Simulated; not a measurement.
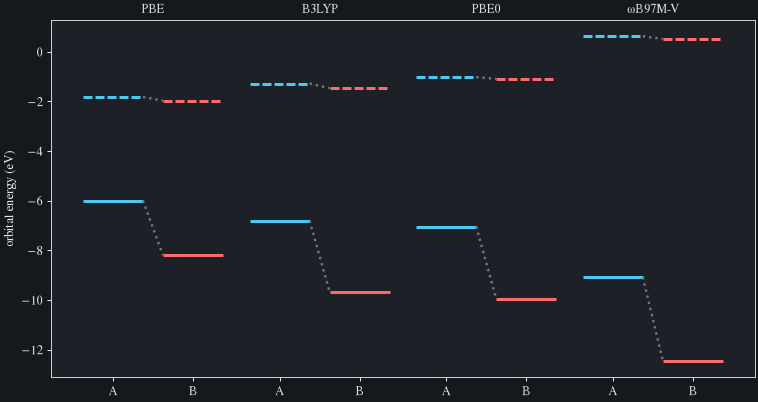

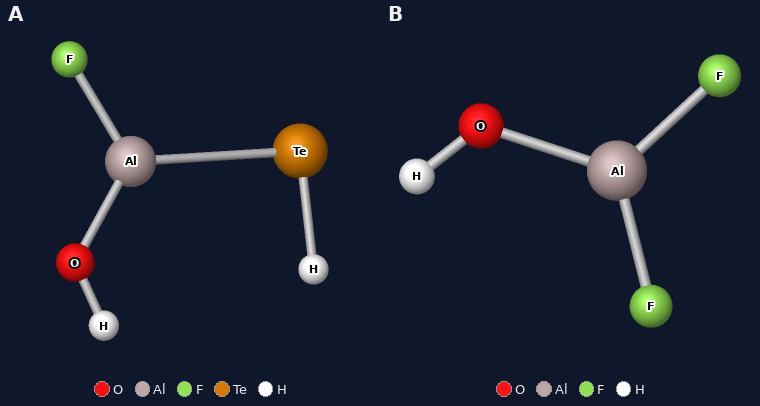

One change: A, AlH₂TeOF (SMILES [OH][Al]([F])[TeH]), becomes B, AlHOF₂ (SMILES [OH][Al]([F])[F]). TeH on Al is replaced by F. HOMO (solid) and LUMO (dashed) computed in def2-TZVPP at PBE0-D4/def2-TZVP geometries, both minima by their frequencies, gas phase. Empty levels above zero depend strongly on the basis.

> What does the change do to HOMO and LUMO?

PBE: the HOMO falls by 2.20 eV, the LUMO falls by 0.15 eV, and the separation goes from 4.18 to 6.23 eV. B3LYP: the HOMO falls by 2.86 eV, the LUMO falls by 0.19 eV, and the separation goes from 5.53 to 8.20 eV. PBE0: the HOMO falls by 2.90 eV, the LUMO falls by 0.07 eV, and the separation goes from 6.02 to 8.85 eV. ωB97M-V: the HOMO falls by 3.37 eV, the LUMO falls by 0.11 eV, and the separation goes from 9.71 to 12.97 eV.

> Do the functionals agree on the effect?

They agree on the direction for both levels; the HOMO shift lies between −3.37 and −2.20 eV and the LUMO shift between −0.19 and −0.07 eV, while the separations themselves differ by up to 6.7 eV between functionals.

Known limits of this run: core potentials past krypton; spin-orbit coupling is left out, and with Te it can shift these values.
